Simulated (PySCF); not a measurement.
The calculation's input:

```
{"job": {"kind": "nmr", "xc": "PBE0", "basis": "pcSseg-1"}, "charge": 0, "multiplicity": 1}
O      2.647649    -1.460895    -0.782730
C      3.191660    -0.524293    -0.281591
O      2.614455     0.597665     0.130833
C      1.217116     0.662671    -0.010663
C      0.475169     1.575516     0.916299
C      0.348020     0.090109     1.075847
Cl     1.151854    -0.658753     2.443521
C     -0.931689    -0.633282     0.709278
O     -1.544904     0.029646    -0.344212
Si    -2.919104    -0.356797    -1.125578
H      4.276411    -0.446238    -0.100518
H      0.874613     0.534236    -1.031313
H      1.059788     2.107946     1.649840
H     -0.374574     2.109262     0.520934
H     -0.691715    -1.666930     0.428072
H     -1.595968    -0.662129     1.583737
H     -2.817183    -1.673028    -1.757115
H     -2.937590     0.757707    -2.057377
H     -4.053810    -0.373163    -0.198190
```

Command:

```sh
OMP_NUM_THREADS=1 python probes_run.py task.json out
```

Geometry: GFN2-xTB.

Theory: PySCF, PBE0/pcSseg-1, SCF density, gas phase, non-relativistic.

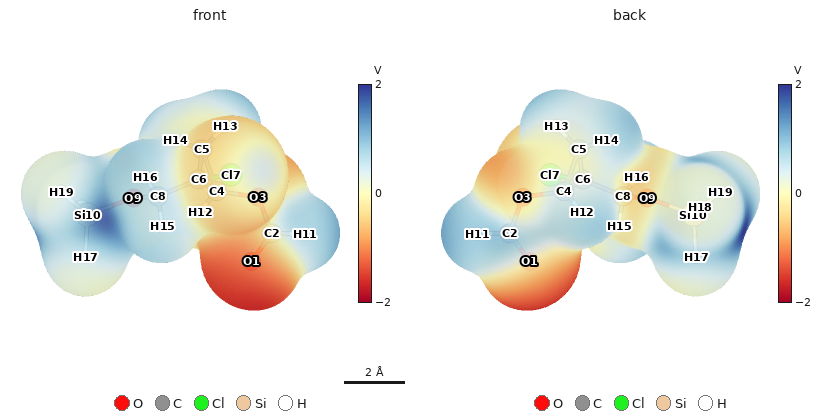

C5H9ClO3Si. The molecular electrostatic potential painted on the density surface at 0.002 e/bohr³, seen from the front and from behind; the colour scale runs from red (negative) to blue (positive).

**Where is the surface potential most negative and most positive?**

The most negative region (about −1.6 V, or −37 kcal/mol for a unit charge) lies over O1, the most positive (about +1.9 V, or +44 kcal/mol for a unit charge) over Si10. Cl7 shows a σ-hole: about +0.4 V, or +9 kcal/mol for a unit charge at the tip opposite its bond, against about −0.4 V, or −9 kcal/mol for a unit charge on its flanks. O1 is a likely acceptor of a hydrogen bond.

**How polar is the molecule by this calculation?**

Its dipole moment is 2.13 D.

Run time: the PBE0/pcSseg-1 NMR shielding run behind this (19 atoms in its input) needed 2 min (wall time) on one thread of Arm Neoverse N1, with a peak memory of 1.1 GiB. The host was shared with other jobs.
